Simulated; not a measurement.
Geometry relaxation of ThN

- system: ThN (Cmcm, 4 atoms in the cell)
- method: DFT PBE, scalar-relativistic, plane waves, PAW, no spin polarisation

The structure was built on a prototype by a generator; it need not be a known phase. It belongs to a series of runs on one base structure; here: volume 21.267 Å³/atom.

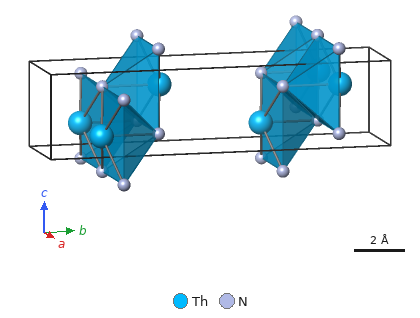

The starting structure (polyhedral view of the cell 2 times as large as that of the calculation, set on its symmetry axes, seen slightly off an axis; polyhedra are completed across the faces of the cell).

**Input**
```yaml
crystal:
  lattice:
    - [1.7331846353, -7.0735054565, 0.0]
    - [1.7331846353, 7.0735054565, 0.0]
    - [0.0, 0.0, 3.4693850518]
  atoms:
    - { symbol: Th, position: [0.8506366407, 0.1493633593, 0.25] }
    - { symbol: Th, position: [0.1493633593, 0.8506366407, 0.75] }
    - { symbol: "N", position: [0.6834008648, 0.3165991352, 0.25] }
    - { symbol: "N", position: [0.3165991352, 0.6834008648, 0.75] }
basis:
  ecutwfc: 420
  ecutrho_ratio: 4
kpoints:
  mp_grid: { grid: [10, 10, 10] }
hamiltonian:
  xc: pbe
scf:
  occupations: { method: gaussian, width: 0.05 }
output:
  forces: true
  stress: true
  eigenvalues: true
relax:
  f_tol: 0.01
  max_steps: 40
  cell: { stress_tol: 0.1, fix: [volume] }
```

Run on 2 threads of Arm Neoverse V1, 24 GiB of memory available, shared host.

Command:
```bash
dft run input.yaml --threads 2 --pin off --max-ram 3072MiB --backend cpu --events-out ev --progress --plain --runs-dir out
```

**Output**
```
basis.fft_grid_basis auto: the FFT boxes are laid along the combinations [[1, 1, 0], [0, 1, 0], [0, 0, 1]] of the cell's own vectors, 3.466, 7.283 and 3.469 Å long. The dense box has 24×50×24 points. Along the cell's own vectors, as sized, it would have 50×50×24, 2.08 times as many. Of the 8 symmetry operations that the crystal satisfies within crystal.symmetry.tolerance (time reversal apart; of a slab, those that keep its plane) the dense box along the cell's own vectors carries 8, and the one as laid loses 4 of those. basis.fft_grid_basis: typed keeps the cell's own vectors: state it where this run's energies or levels are differenced outside the engine with another run's, or held beside a run that keeps those vectors.
Engine: dft, aarch64-unknown-linux-gnu
Pseudopotentials: kind: paw
Pseudopotential: Th, paw, valence charge 12, recommended cutoff 420 eV (normal), Th.paw
Pseudopotential: N, paw, valence charge 5, recommended cutoff 420 eV (normal), N.paw
Functional definition: PBE
  parameter kappa = 0.804
  parameter beta = 0.06672455060314922
  exchange = pbe_x(kappa = kappa, mu = beta*pi^2/3)
  correlation = pbe_c(beta = beta)
Crystal: 4 atoms, lattice volume = 85.067 Å³
Basis set: ecut = 420 eV, 1649 PW (Γ), FFT grids on a1+a2, a2, a3, exchange–correlation on 48×100×48 points (8 copies of the dense FFT grid, shifted against one another)
Bands: 21, of which v1, the nominal top of the filled ones, is band 17 counted from 1 (16 counted from 0)
Symmetry: 8 space group operations
Space group: Cmcm (ITA 63), of the structure as read, at distance tolerance 4.4e-5 Å
k-points: 186 of 1000
Non-local potential: Th, projectors of the file, l = 0: 3, l = 1: 2, l = 2: 2, l = 3: 3
Non-local potential: N, projectors of the file, l = 0: 2, l = 1: 2, l = 2: 1
PAW form: soft (Blöchl's): semilocal exchange-correlation on the pseudo side does not see the compensation charge
PAW one-centre angular grid: Th, 590 points (default); XC on 64 Gauss nodes
PAW one-centre angular grid: N, 110 points (default); XC on 64 Gauss nodes
Initial density: superposition of atomic densities (neutral atoms: chi_scale 0, normalization atom), corrected by the library's trained network
Initial wavefunctions: pseudopotential atomic-orbital guess
Functional: x = pbe(κ = 0.804, μ = 0.2195149727645171), c = pbe(β = 0.06672455060314922)
SCF iter   1: F=—  HF=-27240.519418 eV  |F-HF|=—  |Δ(HF+E_count)|=         —  Δρ=5.84e-3  dr2=4.88e-2  ethr=1.77e-3  ⟨swp⟩=5.8  Hψ=19056  notcnv=0
preconditioner: auto → Kerker (q_TF=auto, 2.342 Å⁻¹)  [metal: Δε(μ)=0.013 eV  Ē_g=11.498 eV  σ=0.050 eV  W_gap=0.15  n_scr=18 (ndim 8)  ℏωp=22.1 eV  f_vac=0.000  D(μ)=1.94/eV (n_scr^D=14)]
SCF iter   2: F=—  HF=-27240.516704 eV  |F-HF|=—  |Δ(HF+E_count)|=   2.71e-3  Δρ=3.27e-3  dr2=1.68e-2  ethr=1.44e-4  ⟨swp⟩=3.0  Hψ=7969  notcnv=0  defer=45
SCF iter   3: F=—  HF=-27240.516619 eV  |F-HF|=—  |Δ(HF+E_count)|=   8.55e-5  Δρ=1.73e-3  dr2=6.32e-3  ethr=4.95e-5  ⟨swp⟩=2.9  Hψ=6999  notcnv=0  defer=45
SCF iter   4: F=—  HF=-27240.515878 eV  |F-HF|=—  |Δ(HF+E_count)|=   7.40e-4  Δρ=5.38e-4  dr2=5.42e-4  ethr=1.86e-5  ⟨swp⟩=2.0  Hψ=5085  notcnv=0  defer=45
SCF iter   5: F=—  HF=-27240.515818 eV  |F-HF|=—  |Δ(HF+E_count)|=   6.00e-5  Δρ=1.36e-4  dr2=4.25e-5  ethr=1.59e-6  ⟨swp⟩=2.5  Hψ=5325  notcnv=0  defer=45
SCF iter   6: F=—  HF=-27240.515773 eV  |F-HF|=—  |Δ(HF+E_count)|=   4.50e-5  Δρ=4.25e-5  dr2=2.70e-6  ethr=1.25e-7  ⟨swp⟩=2.6  Hψ=6071  notcnv=0  defer=45
SCF iter   7: F=—  HF=-27240.515773 eV  |F-HF|=—  |Δ(HF+E_count)|=   9.83e-8  Δρ=1.21e-5  dr2=2.22e-7  ethr=7.93e-9  ⟨swp⟩=2.6  Hψ=6344  notcnv=0  defer=45
SCF iter   8: F=-27240.515773 eV  HF=-27240.515773 eV  |F-HF|=5.36e-9  |Δ(HF+E_count)|=   4.69e-8  Δρ=3.24e-6  dr2=1.23e-8  ethr=2.94e-10  ⟨swp⟩=9.1  Hψ=19320  notcnv=0
SCF 1 converged in 8 iterations: F = -27240.515773 eV  dr2 = 1.23e-8
  greatest PAW one-centre occupation: 0.979 electrons in one spin orbital (limit 2), on the Th atom at site 1 (counted from 0), in its partial waves of l = 0
relax step   1: F+E_penalty+E_count = -27240.51577340 eV  Δ(F+E_penalty+E_count) = +0.000e0 eV  max|allowed force component| = 3.225e-2 eV/Å  Δτ_max = 0.0000 Å  P = +0.148 GPa  Ω = 85.067 Å³  fix = [volume]  reactions: volume +0.148 GPa  (8 SCF iters, dr2 threshold 1.00e-7 eV, accepted)
Initial density: handed on by an earlier stage of this run
Initial wavefunctions: those handed on with the density
iter 1 solved again at ethr=1.05e-5 eV; its pass at ethr=3.10e-3 eV (dr2=3.57e-3 eV) is discarded
SCF iter   1: F=—  HF=-27240.514662 eV  |F-HF|=—  |Δ(HF+E_count)|=         —  Δρ=1.30e-3  dr2=3.47e-3  ethr=1.05e-5  ⟨swp⟩=1.6  Hψ=25828  notcnv=0
preconditioner: auto → Kerker (q_TF=auto, 2.342 Å⁻¹)  [metal: Δε(μ)=0.003 eV  Ē_g=11.510 eV  σ=0.050 eV  W_gap=0.03  n_scr=18 (ndim 8)  ℏωp=22.1 eV  f_vac=0.000  D(μ)=1.91/eV (n_scr^D=10)]
SCF iter   2: F=—  HF=-27240.514249 eV  |F-HF|=—  |Δ(HF+E_count)|=   4.14e-4  Δρ=5.83e-4  dr2=1.02e-3  ethr=1.02e-5  ⟨swp⟩=2.2  Hψ=5509  notcnv=0
SCF iter   3: F=—  HF=-27240.514092 eV  |F-HF|=—  |Δ(HF+E_count)|=   1.57e-4  Δρ=2.86e-4  dr2=3.05e-4  ethr=3.01e-6  ⟨swp⟩=2.4  Hψ=6068  notcnv=0
SCF iter   4: F=—  HF=-27240.514039 eV  |F-HF|=—  |Δ(HF+E_count)|=   5.24e-5  Δρ=1.05e-4  dr2=1.87e-5  ethr=8.98e-7  ⟨swp⟩=2.1  Hψ=5305  notcnv=0
SCF iter   5: F=—  HF=-27240.513994 eV  |F-HF|=—  |Δ(HF+E_count)|=   4.53e-5  Δρ=2.40e-5  dr2=9.92e-7  ethr=5.49e-8  ⟨swp⟩=2.7  Hψ=6329  notcnv=0
SCF iter   6: F=-27240.513994 eV  HF=-27240.513994 eV  |F-HF|=8.75e-9  |Δ(HF+E_count)|=   3.26e-8  Δρ=6.65e-6  dr2=6.43e-8  ethr=1.91e-10  ⟨swp⟩=6.0  Hψ=23392  notcnv=0
SCF 2 converged in 6 iterations: F = -27240.513994 eV  dr2 = 6.43e-8
relax step   2: F+E_penalty+E_count = -27240.51399384 eV  Δ(F+E_penalty+E_count) = +1.780e-3 eV  max|allowed force component| = 1.798e-1 eV/Å  Δτ_max = 0.0104 Å  P = -0.534 GPa  Ω = 85.067 Å³  fix = [volume]  (6 SCF iters, dr2 threshold 6.50e-8 eV, rejected (line search))
iter 1 solved again at ethr=7.03e-6 eV; its pass at ethr=3.10e-3 eV (dr2=2.39e-3 eV) is discarded
SCF iter   1: F=—  HF=-27240.516330 eV  |F-HF|=—  |Δ(HF+E_count)|=         —  Δρ=1.07e-3  dr2=2.33e-3  ethr=7.03e-6  ⟨swp⟩=1.6  Hψ=25792  notcnv=0
preconditioner: auto → Kerker (q_TF=auto, 2.342 Å⁻¹)  [metal: Δε(μ)=0.008 eV  Ē_g=11.550 eV  σ=0.050 eV  W_gap=0.09  n_scr=18 (ndim 8)  ℏωp=22.1 eV  f_vac=0.000  D(μ)=1.74/eV (n_scr^D=10)]
SCF iter   2: F=—  HF=-27240.516047 eV  |F-HF|=—  |Δ(HF+E_count)|=   2.83e-4  Δρ=4.88e-4  dr2=7.21e-4  ethr=6.87e-6  ⟨swp⟩=2.2  Hψ=5533  notcnv=0
SCF iter   3: F=—  HF=-27240.515934 eV  |F-HF|=—  |Δ(HF+E_count)|=   1.13e-4  Δρ=2.41e-4  dr2=2.22e-4  ethr=2.12e-6  ⟨swp⟩=2.5  Hψ=6110  notcnv=0
SCF iter   4: F=—  HF=-27240.515895 eV  |F-HF|=—  |Δ(HF+E_count)|=   3.90e-5  Δρ=9.37e-5  dr2=1.61e-5  ethr=6.53e-7  ⟨swp⟩=2.1  Hψ=5314  notcnv=0
SCF iter   5: F=—  HF=-27240.515850 eV  |F-HF|=—  |Δ(HF+E_count)|=   4.46e-5  Δρ=2.18e-5  dr2=1.03e-6  ethr=4.74e-8  ⟨swp⟩=2.6  Hψ=6207  notcnv=0
SCF iter   6: F=—  HF=-27240.515851 eV  |F-HF|=—  |Δ(HF+E_count)|=   6.61e-7  Δρ=6.31e-6  dr2=4.83e-8  ethr=3.03e-9  ⟨swp⟩=2.4  Hψ=5882  notcnv=0
SCF iter   7: F=—  HF=-27240.515851 eV  |F-HF|=—  |Δ(HF+E_count)|=   9.38e-9  Δρ=1.97e-6  dr2=4.66e-9  ethr=1.42e-10  ⟨swp⟩=2.4  Hψ=6086  notcnv=0
SCF iter   8: F=—  HF=-27240.515851 eV  |F-HF|=—  |Δ(HF+E_count)|=   1.58e-9  Δρ=4.37e-7  dr2=1.67e-10  ethr=1.37e-11  ⟨swp⟩=2.3  Hψ=5829  notcnv=0
SCF iter   9: F=-27240.515851 eV  HF=-27240.515851 eV  |F-HF|=1.09e-11  |Δ(HF+E_count)|=  1.60e-10  Δρ=8.57e-8  dr2=7.44e-12  ethr=1.00e-12  ⟨swp⟩=5.7  Hψ=17110  notcnv=0
SCF 3 converged in 9 iterations: F = -27240.515851 eV  dr2 = 7.44e-12
relax step   3: F+E_penalty+E_count = -27240.51585108 eV  Δ(F+E_penalty+E_count) = -7.768e-5 eV  max|allowed force component| = 2.279e-3 eV/Å  Δτ_max = 0.0019 Å  P = +0.010 GPa  Ω = 85.067 Å³  energy of the carried Pulay correction = +1.618e-15 eV  fix = [volume]  reactions: volume +0.010 GPa  (9 SCF iters, accepted)
Initial wavefunctions: pseudopotential atomic-orbital guess (no wavefunctions were taken with the density)
iter 1 solved again at ethr=6.07e-8 eV; its pass at ethr=3.10e-3 eV (dr2=2.07e-5 eV) is discarded
SCF iter   1: F=—  HF=-27240.515879 eV  |F-HF|=—  |Δ(HF+E_count)|=         —  Δρ=2.99e-6  dr2=1.04e-9  ethr=6.07e-8  ⟨swp⟩=4.6  Hψ=33993  notcnv=0
eigensolver tolerance schedule: the retry pair's looser diagonalisation over-reported the residual by 19895.65 of it (diagonalisation noise at 0.64 of the residual, at the tolerance the schedule requests for it); recorded, not acted on — ethr = c·dr2/N_el stays at c = 1.0e-1
preconditioner: auto → Kerker (q_TF=auto, 2.342 Å⁻¹)  [metal: Δε(μ)=0.011 eV  Ē_g=11.540 eV  σ=0.050 eV  W_gap=0.12  n_scr=18 (ndim 8)  ℏωp=22.1 eV  f_vac=0.000  D(μ)=1.72/eV (n_scr^D=10)]
SCF iter   2: F=—  HF=-27240.515839 eV  |F-HF|=—  |Δ(HF+E_count)|=   4.01e-5  Δρ=1.53e-6  dr2=2.42e-10  ethr=3.05e-12  ⟨swp⟩=4.3  Hψ=12407  notcnv=0
SCF iter   3: F=-27240.515839 eV  HF=-27240.515839 eV  |F-HF|=3.38e-10  |Δ(HF+E_count)|=  9.86e-10  Δρ=7.89e-7  dr2=6.61e-11  ethr=1.00e-12  ⟨swp⟩=7.9  Hψ=16832  notcnv=0
SCF 4 converged in 3 iterations: F = -27240.515839 eV  dr2 = 6.61e-11
relax step   4: F+E_penalty+E_count = -27240.51583919 eV  Δ(F+E_penalty+E_count) = +1.189e-5 eV  max|allowed force component| = 2.302e-3 eV/Å  Δτ_max = 0.0000 Å  P = +0.010 GPa  Ω = 85.067 Å³  fix = [volume]  reactions: volume +0.010 GPa  stress off target by 4.87e-3 GPa on what of the cell is left free  SCF on the basis re-selected at this cell (its energy is not comparable with the rows above)  (3 SCF iters)
```

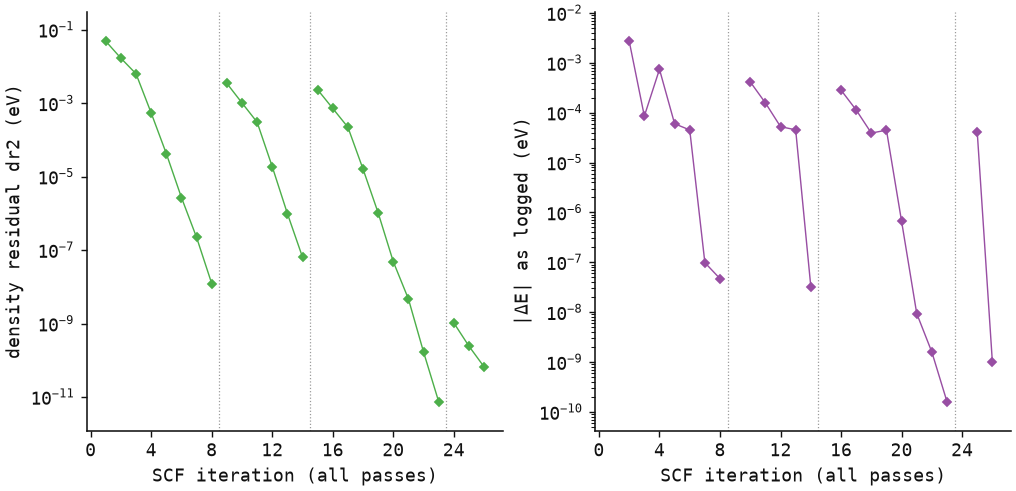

Convergence of the self-consistent field: density residual dr2 and size of the energy change against the SCF iteration. The dotted lines part the SCF passes of the relaxation: geometry steps, rejected trials and re-solves on a re-selected basis. The passes take 8, 6, 9 and 3 iterations.

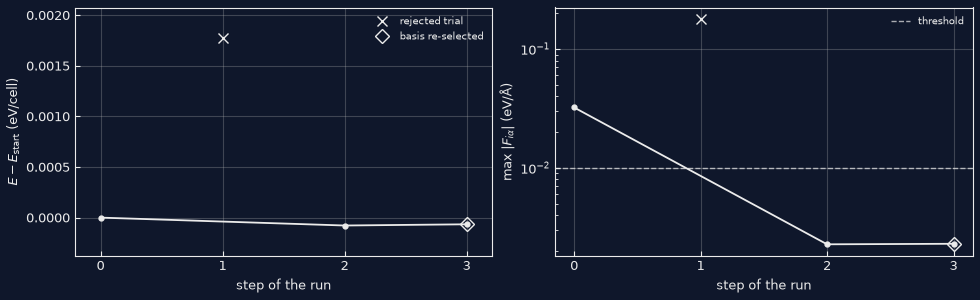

Progress of the relaxation, step by step (the first geometry is step 0 here and step 1 in the log). After 2 geometry steps the energy has fallen by 0.1 meV per cell of the calculation. Largest force component: 0.032 eV/Å at the start, 0.0023 eV/Å at the end. Pressure: 0.15 GPa at the start and 0.01 GPa at the end. The line search rejected the trial step at point 1 (counted from 0) and went back. No atom moves by more than 0.005 Å relative to the cell. The space group stays Cmcm (No. 63). A last SCF at the same geometry on a re-selected plane-wave basis shifts the energy by +0.0 meV per cell of the calculation.

```
basis re-selected at this cell: Δ(F+E_penalty+E_count) = +1.189e-5 eV, ΔP = -0.000 GPa vs the last step (what re-selecting the basis moved, of the pressure what is left beyond the Pulay correction that the steps carried, after the strain that the cell walked since its last selection, with what the two solves' SCF thresholds leave and, on support functions, any second-order correction that the steps lacked; it is no measure of the basis error at this ecutwfc). This SCF's stress stands 4.87e-3 GPa from its target on what of the cell is left free (relax.cell.stress_tol is 1.00e-1 GPa) and its largest allowed force component is 2.30e-3 eV/Å (relax.f_tol is 1.00e-2 eV/Å): within both
SCF converged after 3 iterations
Free energy (F): -27240.515839 eV
Harris-Foulkes:  -27240.515839 eV  (|F-HF|=3.38e-10)
Internal energy: -27240.513691 eV  (E = F + TS)
E sigma→0 (E₀):  -27240.514765 eV
Entropy (-TS):   -0.002148 eV (-0.537 meV/atom)
Fermi energy:    13.436979 eV
--- Per-component energies (eV) ---
  E_band       = -16.765449
  E_kinetic    = 714.502437
  E_local      = -1760.376401  (includes V_loc(G=0)·N_el)
  E_nonlocal   = 410.062421
  E_hartree    = 629.664464
  E_xc         = -898.945550
  E_vxc        = -509.227190  (∫ρ·V_xc dr)
  E_paw        = -24351.844561  (= ΣΔE_a)
  E_vpaw       = -131.055919  (= ΣTr[D̂ρ^β])
  E_aug_tail   = 0.000183  (compensation charges beyond the density's cutoff)
  E_ewald      = -1983.576685
  E_smearing   = -0.002148  (= −TS)
  E_closure    = 0.000000  (closes the sum)
  Σ components = -27240.515839   (vs F -27240.515839, Δ=0.00e0)
--- Forces (eV/Å), atoms counted from 1 ---
  atom   1  Th     0.00000000     0.00071305    -0.00000000
  atom   2  Th    -0.00000000    -0.00071305     0.00000000
  atom   3  N      0.00000000     0.00230174     0.00000000
  atom   4  N      0.00000000    -0.00230174     0.00000000
  max |Σ_I F_I| component: 1.39e-17 eV/Å
--- Stress (GPa, compression-positive) ---
        0.014264       0.000000      -0.000000
        0.000000       0.005300       0.000000
       -0.000000       0.000000       0.010953
  P = ⅓ Tr σ = 0.0102 GPa (0.102 kbar)
--- Band table (eV; the first three rows and the last of 186) ---
  k-point 0: bands = ["-26.2347", "-26.1262", "-5.7269", "-3.9608", "-3.7744", "-3.7566", "-3.4419", "-3.4410", "-0.9915", "-0.1442", "9.3605", "9.8989", "10.2411", "10.2601", "10.7134", "10.7139", "11.3506", "11.9646", "12.4733", "14.5490", "15.2938"]
  k-point 1: bands = ["-26.2207", "-26.1173", "-5.7248", "-4.3052", "-3.7922", "-3.7207", "-3.7159", "-3.4190", "-0.6623", "0.1353", "9.3783", "9.4825", "10.1229", "10.3567", "10.3915", "10.5130", "11.6864", "12.0843", "12.7243", "14.4718", "15.2926"]
  k-point 2: bands = ["-26.1833", "-26.0947", "-5.7717", "-5.0104", "-4.2031", "-3.8297", "-3.6224", "-3.3602", "-0.0058", "0.6913", "8.8320", "9.3309", "9.7451", "9.7694", "10.0215", "10.4566", "12.2264", "12.5203", "13.3742", "14.2362", "15.2429"]
  k-point 185: bands = ["-26.0588", "-26.0588", "-6.3481", "-6.3481", "-4.1758", "-4.1758", "-3.2750", "-3.2750", "1.3889", "1.3889", "7.8954", "7.8954", "8.8956", "8.8956", "9.5804", "9.5804", "13.9515", "13.9515", "14.5729", "14.5729", "15.0768"]
--- Relaxed structure (3 steps of the walk, 2 accepted, 1 SCFs on fresh bases) ---
  F+E_penalty+E_count = -27240.51583919 eV   max|allowed force component| = 2.302e-3 eV/Å   (the final SCF, on the basis selected at the relaxed cell)
  cell:  # Å, volume = 85.0672 Å³
    - [1.7336644947492468, -7.0690634245461705, 4.820690005918876e-35]
    - [1.7336644947492468, 7.0690634245461705, -2.92323573814978e-35]
    - [1.8991050748418254e-35, -1.8991050748418254e-35, 3.470604239742714]
  atoms:
    - { symbol: Th, position: [0.8507705658414615, 0.14922943415853857, 0.25000000000000006] }
    - { symbol: Th, position: [0.14922943415853857, 0.8507705658414615, 0.7500000000000002] }
    - { symbol: N, position: [0.6833838903035139, 0.3166161096964862, 0.25000000000000006] }
    - { symbol: N, position: [0.3166161096964862, 0.6833838903035139, 0.7500000000000002] }
```

**Trajectory as extended XYZ (Å, eV, eV/Å), 4 frames, from step=1 to step=4**
```
4
Lattice="1.7332 -7.0735 0.0000 1.7332 7.0735 0.0000 0.0000 0.0000 3.4694" Properties=species:S:1:pos:R:3:forces:R:3 step=1 energy=-27240.51577 pressure_GPa=0.15
Th    1.7332   -4.9605    0.8673    0.0000  -0.0322   0.0000
Th    1.7332    4.9605    2.6020    0.0000   0.0322   0.0000
N     1.7332   -2.5946    0.8673    0.0000  -0.0057   0.0000
N     1.7332    2.5946    2.6020    0.0000   0.0057   0.0000
4
Lattice="1.7343 -7.0633 0.0000 1.7343 7.0633 0.0000 0.0000 0.0000 3.4722" Properties=species:S:1:pos:R:3:forces:R:3 step=2 energy=-27240.51399 pressure_GPa=-0.53 accepted=F
Th    1.7343   -4.9637    0.8680    0.0000   0.1798   0.0000
Th    1.7343    4.9637    2.6041    0.0000  -0.1798   0.0000
N     1.7343   -2.5946    0.8680    0.0000   0.0792   0.0000
N     1.7343    2.5946    2.6041    0.0000  -0.0792   0.0000
4
Lattice="1.7337 -7.0691 0.0000 1.7337 7.0691 0.0000 0.0000 0.0000 3.4706" Properties=species:S:1:pos:R:3:forces:R:3 step=3 energy=-27240.51585 pressure_GPa=0.01
Th    1.7337   -4.9592    0.8677    0.0000   0.0007   0.0000
Th    1.7337    4.9592    2.6030    0.0000  -0.0007   0.0000
N     1.7337   -2.5927    0.8677    0.0000   0.0023   0.0000
N     1.7337    2.5927    2.6030    0.0000  -0.0023   0.0000
4
Lattice="1.7337 -7.0691 0.0000 1.7337 7.0691 0.0000 0.0000 0.0000 3.4706" Properties=species:S:1:pos:R:3:forces:R:3 step=4 energy=-27240.51584 pressure_GPa=0.01
Th    1.7337   -4.9592    0.8677    0.0000   0.0007   0.0000
Th    1.7337    4.9592    2.6030    0.0000  -0.0007   0.0000
N     1.7337   -2.5927    0.8677    0.0000   0.0023   0.0000
N     1.7337    2.5927    2.6030    0.0000  -0.0023   0.0000
```

**Key numbers**

- outcome: converged
- space group (tolerance 0.01 Å): Cmcm (63)
- electrons treated: 34
- free energy: −27240.5158 eV
- Fermi energy: 13.437 eV
- gap on the k-point mesh: none (metallic)
- pressure: 0.01 GPa
- final volume: 85.07 Å³
- largest force (length of the vector) at the end: 0.002 eV/Å
- final cell: a = 7.279 Å, b = 7.279 Å, c = 3.471 Å, α = 90.00°, β = 90.00°, γ = 152.44°
- wall time: 55 s (CPU time 1.8 min)
- peak memory: 0.57 GiB

**Remarks**

Spin–orbit coupling is left out, which matters for Th.
